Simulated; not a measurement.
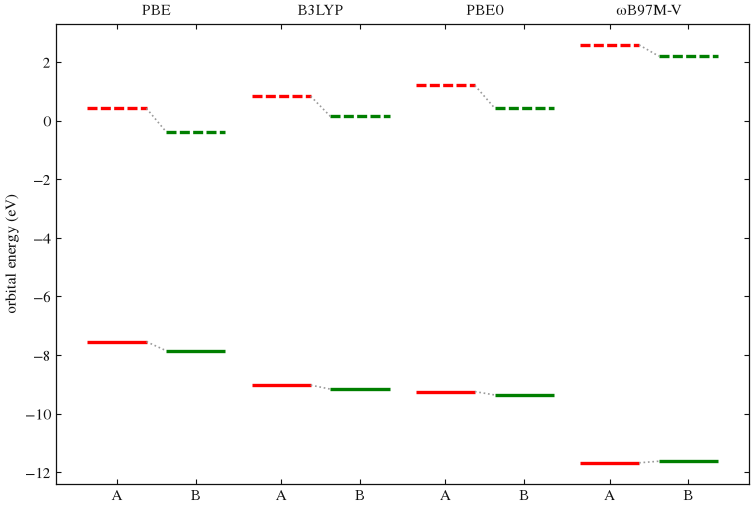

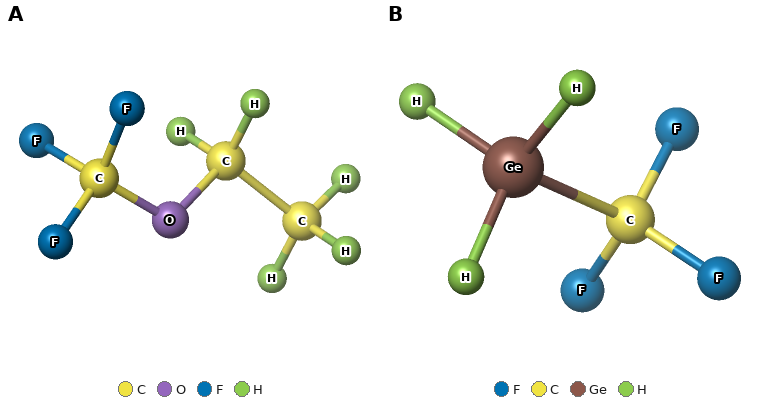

One change: A, C₃H₅F₃O (SMILES CCOC(F)(F)F), becomes B, CH₃F₃Ge (SMILES F[C](F)(F)[GeH3]). C₂H₅O (bound through O) on C is replaced by GeH₃. HOMO (solid) and LUMO (dashed) computed in def2-TZVPP at PBE0-D4/def2-TZVP geometries, both minima by their frequencies, gas phase. Empty levels above zero depend strongly on the basis.

**What does the change do to HOMO and LUMO?**

PBE: the HOMO falls by 0.31 eV, the LUMO falls by 0.80 eV, and the separation goes from 7.96 to 7.47 eV. B3LYP: the HOMO falls by 0.14 eV, the LUMO falls by 0.69 eV, and the separation goes from 9.86 to 9.31 eV. PBE0: the HOMO falls by 0.11 eV, the LUMO falls by 0.77 eV, and the separation goes from 10.45 to 9.79 eV. ωB97M-V: the HOMO rises by 0.05 eV, the LUMO falls by 0.38 eV, and the separation goes from 14.26 to 13.82 eV.

**Do the functionals agree on the effect?**

Not on every direction; the HOMO shift lies between −0.31 and 0.05 eV and the LUMO shift between −0.80 and −0.38 eV, while the separations themselves differ by up to 6.4 eV between functionals.

Note: one conformer of each flexible molecule.
